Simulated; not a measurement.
## Electronic structure of C$_{5}$H$_{12}$B$_{2}$ in real space

Input file:

```
crystal:
  periodic: [false, false, false]
  atoms:
    - symbol: C
      position_ang: [0.200168, 0.010647, -1.743853]
    - symbol: C
      position_ang: [1.697309, 0.366668, -1.756376]
    - symbol: C
      position_ang: [2.128529, 0.440145, -0.269934]
    - symbol: C
      position_ang: [0.852684, 0.785584, 0.530975]
    - symbol: C
      position_ang: [-0.289835, 0.118933, -0.230379]
    - symbol: B
      position_ang: [-0.570047, -1.374001, -2.464772]
    - symbol: B
      position_ang: [-0.097713, -1.325919, -0.741871]
    - symbol: H
      position_ang: [-1.645002, -1.043213, -2.935685]
    - symbol: H
      position_ang: [0.088950, -2.198822, -3.066254]
    - symbol: H
      position_ang: [-0.433372, 0.683963, -2.343463]
    - symbol: H
      position_ang: [2.300817, -0.362860, -2.331826]
    - symbol: H
      position_ang: [1.824562, 1.353714, -2.246220]
    - symbol: H
      position_ang: [2.943016, 1.172856, -0.103799]
    - symbol: H
      position_ang: [2.515481, -0.545764, 0.055663]
    - symbol: H
      position_ang: [0.694839, 1.885940, 0.557717]
    - symbol: H
      position_ang: [0.922740, 0.446434, 1.585250]
    - symbol: H
      position_ang: [-1.294491, 0.561987, -0.137456]
    - symbol: H
      position_ang: [0.847115, -2.042620, -0.505518]
    - symbol: H
      position_ang: [-1.122719, -1.918754, -1.279742]
basis:
  gaussian:
    orbitals: def2-SVPD
hamiltonian:
  xc: {name: PBE0}
output: {forces: true, orbitals: {seedname: orbitals}}
```

Command:

```sh
dft run input.yaml --threads 2 --pin off --max-ram 5220MiB --events-out events.jsonl --progress --plain --runs-dir runs
```

Geometry: PBE-D3(BJ)/def2-SVP.

All numbers below come from isolated molecule in a Gaussian basis; Kohn-Sham density functional theory, functional PBE0.

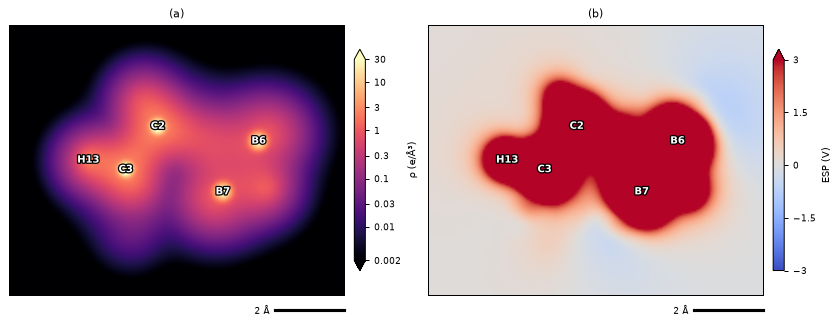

Figure 1. (a) total electron density; (b) electrostatic potential on the plane of atoms C2, C3 and H13.

Q: What does the map show?

A:
- Atoms in the plane: C, B and H.
- C–C (1.55 Å): ρ is about 1.6 e/Å³ halfway.
- B–B (1.79 Å): ρ at the midpoint is about 0.71 e/Å³.
- C–H (1.11 Å): ρ at the midpoint is about 1.9 e/Å³.
- In this plane, outside the dense part of the molecule, the potential is most negative (−0.7 V) near H8, which lies off the plane.

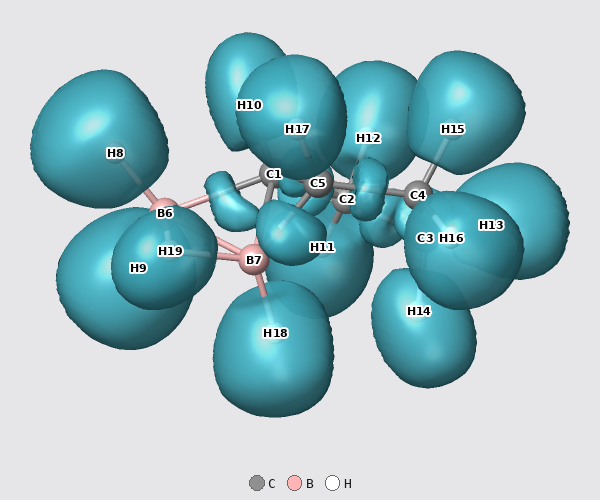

Figure 2. Isosurface of the ELF at 0.8 (cyan), seen from one side. Only the valence region is drawn (cores and ρ < 0.01 e/Å³ removed).

Q: Describe the localisation domains.

A: The ELF exceeds this value in two regions between bonded B–C atoms (shared pairs), five regions between bonded C–C atoms (shared pairs) and twelve regions around hydrogen nuclei. Along the contacts the grid gives the following. C–C (1.53 Å): the ELF peaks at about 0.95 between the atoms; a covalent bond. C–B (1.54 Å): the ELF peaks at about 0.90 between the atoms: localised, covalent bonding.

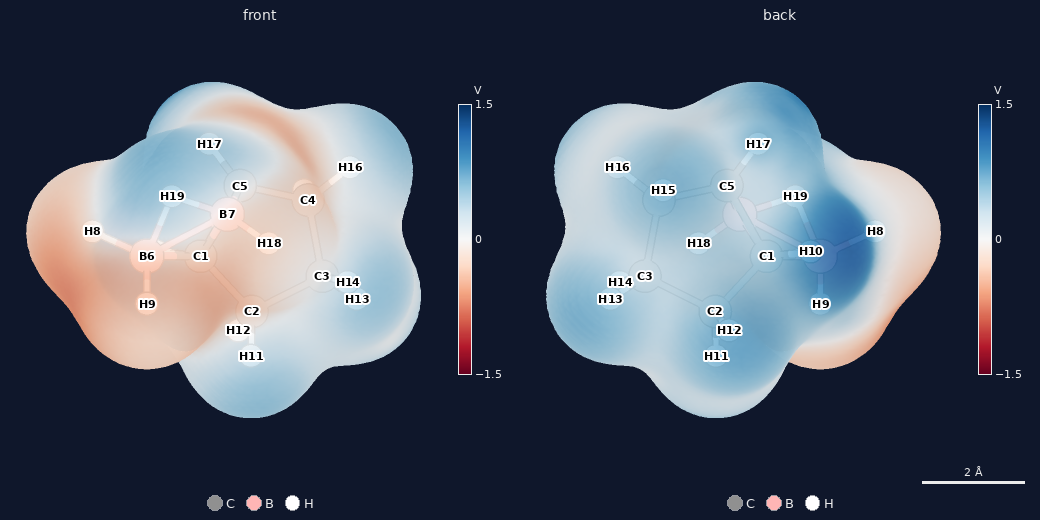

Figure 3. The electrostatic potential painted on the density surface at 0.002 e/bohr³, seen from the front and from behind; the colour scale runs from red (negative) to blue (positive).

Q: Where is the surface potential most negative and most positive?

A: The most negative region (about −0.7 V, or −16 kcal/mol for a unit charge) lies over H9, the most positive (about +1.2 V, or +28 kcal/mol for a unit charge) over H10.

Q: What dipole moment does the calculation give?

A: Its dipole moment is 1.79 D.

The run behind this (19 atoms in its input) needed 16 s of wall time on 2 threads of Arm Neoverse V1. The host was shared, so the time is rough. The program was a development build.
